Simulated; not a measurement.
Si₃NH₈O₂Cl and related structures: several calculations on one system

### Relaxation

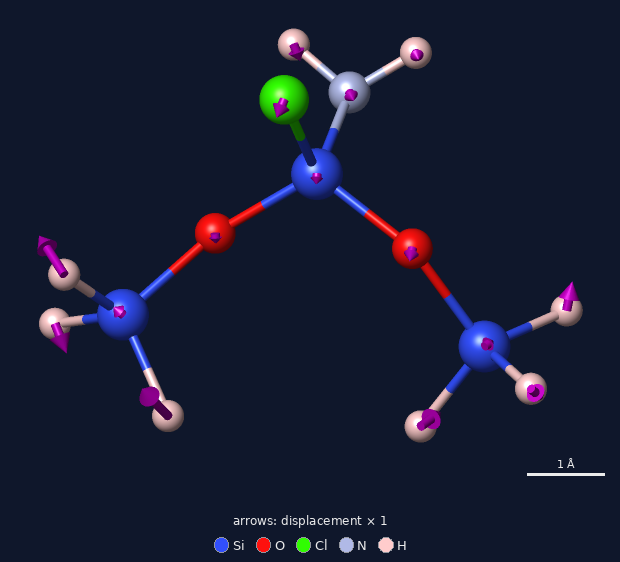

A relaxation of Si$_{3}$NH$_{8}$O$_{2}$Cl. The starting structure is drawn; purple arrows show the displacements, at their true length. The two geometries are superimposed by the best rigid fit.

Style: ball-and-stick. Shown at a tilt.

It is one of the separated products of a reaction.

These are results of an electronic-structure code, RKS PBE0-D4/def2-TZVP, not measurements. Settings: force threshold 0.005 eV/Å; at most 200 steps.

> Atoms of which element are displaced furthest, and by how much?

Hydrogen: up to 0.85 Å, against 0.27 Å for chlorine.

> What happened in the run?

The largest move after the best rigid fit is that of an H atom, 0.85 Å. By element the largest moves are H 0.85 Å, Cl 0.27 Å, O 0.19 Å, Si 0.18 Å, N 0.17 Å. Near-neighbour distances that change, for instance: N–Si 1.716 → 1.691 Å, O–Si 1.603 → 1.615 Å, Cl–Si 2.047 → 2.057 Å, O–Si 1.648 → 1.641 Å. Among the angles between lasting bonds that change: Si–O–Si 149.1° → 142.8°, Si–O–Si 146.8° → 142.7°, Si–N–H 116.7° → 120.1°. Among other motions, groups turn about O–Si by about 20°. Over 38 accepted moves (39 points after the start) the energy falls by 3.08 kJ/mol. The largest force component goes from 0.73 to 0.0045 eV/Å. The line search rejected the trial step at point 10 of the run, counted from 0.

### Relaxation

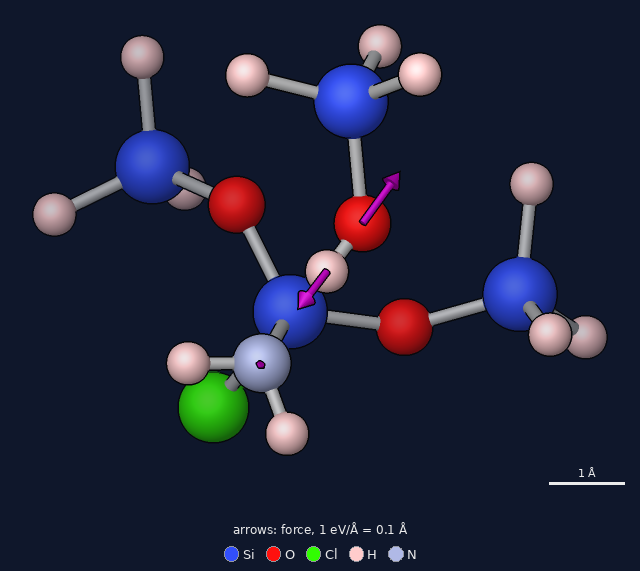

Starting geometry of Si$_{4}$NH$_{12}$O$_{3}$Cl (started from a transition state, displaced along its imaginary mode) with the computed forces as purple arrows. Style: ball-and-stick. Shown at a tilt.

The calculation used RKS PBE0-D4/def2-TZVP. (force threshold 0.005 eV/Å; at most 200 steps)

Is this structure relaxed? If not, where do the atoms go?

It isn't relaxed: the largest force vector, on an O atom, is 9.34 eV/Å. The final displacements have little in common with the starting forces (cosine between the two patterns 0.05). An H atom moves most after the best rigid fit: 1.63 Å. By element the largest moves are H 1.63 Å, O 0.70 Å, Cl 0.62 Å, Si 0.54 Å, N 0.09 Å. Among the contacts that change: O–Si 2.262 → 3.364 Å, H–Si 2.134 → 2.681 Å, H–N 1.566 → 1.900 Å, H–O 0.870 → 0.977 Å. Bond angles that change, for instance: Si–O–Si 134.5° → 146.8°, Cl–Si–N 101.5° → 113.4°, Si–O–H 128.9° → 117.8°. Among other motions, groups turn about O–Si by about 55°, O–Si by about 50°, O–Si by about 20°. After 39 geometry steps the energy has fallen by 115.4 kJ/mol. Largest force component: 6.5 eV/Å at the start, 0.0048 eV/Å at the end.

### Reaction

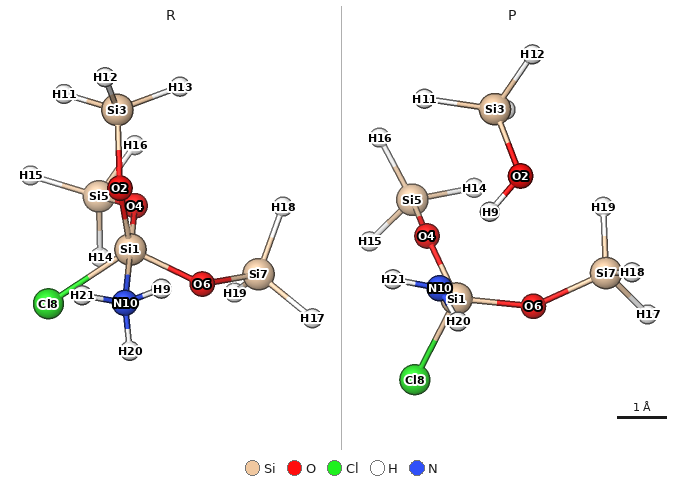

Reactant (R) and product (P) of one elementary step of Si4NH12O3Cl. A ball-and-stick model, seen at a tilt.

Stationary points at PBE0-D4/def2-TZVP, single-point energies with CCSD(T)/CBS (def2-TZVPP where no basis is named). The energies are electronic, without zero-point or thermal terms, and both ends are the relaxed geometries reached downhill from the saddle, with any fragments still in contact. CCSD(T)/CBS stands for a frozen-core estimate: MP2 correlation extrapolated from def2-TZVPP and def2-QZVPP, CCSD(T) minus MP2 from the smaller set.

R:
```xyz
21

Si    0.5889    0.4271    0.2232
O     0.3144    1.2307   -1.1894
Si   -1.0608    1.2898   -2.0996
O    -0.9526   -0.2226    0.3951
Si   -2.2330   -0.2182    1.4124
O     1.4103   -1.0017    0.1991
Si    0.8159   -2.5391    0.2814
Cl    0.5572    1.5305    2.0208
H     2.8649    0.8724   -0.8572
N     2.4710    1.2188    0.0111
H    -2.2003    1.8555   -1.3352
H    -0.7545    2.1887   -3.2422
H    -1.4205   -0.0516   -2.6222
H    -1.8621   -0.7429    2.7526
H    -2.7957    1.1486    1.5684
H    -3.2680   -1.1025    0.8172
H     2.0004   -3.4354    0.2509
H    -0.0528   -2.8455   -0.8819
H     0.0699   -2.7713    1.5434
H     3.0711    0.9374    0.7782
H     2.4362    2.2313   -0.0260
```

P:
```xyz
21

Si    0.9031    0.3641    1.3436
O     0.6311    0.2971   -2.0086
Si   -0.9505    0.5736   -2.3411
O    -0.6595    0.6872    1.1247
Si   -2.2094    0.3635    1.5744
O     1.3196   -1.1273    0.9282
Si    1.2356   -2.3700   -0.1516
Cl    1.3338    0.5721    3.3338
H     1.0450    0.8199   -1.2946
N     1.7527    1.4712    0.3442
H    -1.3284    1.9868   -2.0561
H    -1.1703    0.2796   -3.7790
H    -1.8504   -0.3077   -1.5437
H    -2.5161   -1.0656    1.3218
H    -2.3765    0.6636    3.0181
H    -3.0988    1.2314    0.7693
H     1.5037   -3.6135    0.6126
H     2.2712   -2.1964   -1.1954
H    -0.1181   -2.4395   -0.7502
H     2.7560    1.3599    0.2944
H     1.5264    2.4500    0.4552
```

Predict the saddle point between them and the barrier.

Counted by bonded pieces, R holds Si₄H₁₂NClO₃ and P holds SiH₄O + Si₃H₈NClO₂. From R over the saddle to P, a bond forms: O2–H9 (2.60 → 1.22 → 0.98 Å). Bonds break: Si1–O2 (1.65 → 2.08 → 3.36 Å), H9–N10 (1.01 → 1.26 → 1.90 Å). Bonds that stay but change much: Si1–N10 (2.05 → 1.82 → 1.72 Å). The saddle has one imaginary mode, 1070i cm⁻¹. With CCSD(T)/CBS the barrier is 1.43 eV from R and 0.96 eV from P, and P lies 0.47 eV above R.

Saddle geometry:

```xyz
21

Si    0.5418    0.1183    0.8388
O     0.4791    0.2063   -1.2366
Si   -0.8375    0.3966   -2.2068
O    -1.0403    0.4754    0.7982
Si   -2.2662    0.7170    1.8804
O     1.1075   -1.3863    0.6927
Si    1.3798   -2.4381   -0.5504
Cl    0.8804    0.3602    2.9217
H     1.2472    1.0639   -0.8441
N     1.6715    1.4388    0.2852
H    -1.4538    1.7386   -2.0141
H    -0.4062    0.2803   -3.6254
H    -1.8447   -0.6531   -1.9156
H    -2.3832   -0.4272    2.8143
H    -2.0481    1.9767    2.6323
H    -3.5021    0.8327    1.0688
H     1.7736   -3.7194    0.0852
H     2.4922   -1.9605   -1.4080
H     0.1597   -2.6570   -1.3638
H     2.6405    1.2763    0.5335
H     1.4087    2.3603    0.6137
```

The saddle point in the same view, with dashed sticks for the bonds that form or break:

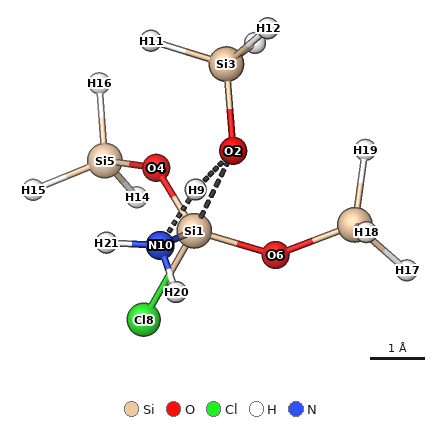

Wall time of the runs, where recorded: PBE0-D4/def2-TZVP relaxation (15 atoms), 90 s; PBE0-D4/def2-TZVP (21 atoms), 94 s; PBE0-D4/def2-TZVP vibrational analysis (2 runs, 21 atoms), 3.2 to 3.5 min each. They ran on one NVIDIA H100 GPU, with 4 threads of AMD EPYC 7R13. Launch command: `dft run in.yaml --threads 4 --pin off --events-out ev --progress --plain --max-ram 46080MiB --backend cuda --devices 0, --max-vram 37GiB`. Each time covers all that its run computed. The hosts and some GPUs were shared with other jobs. The program was a development build.
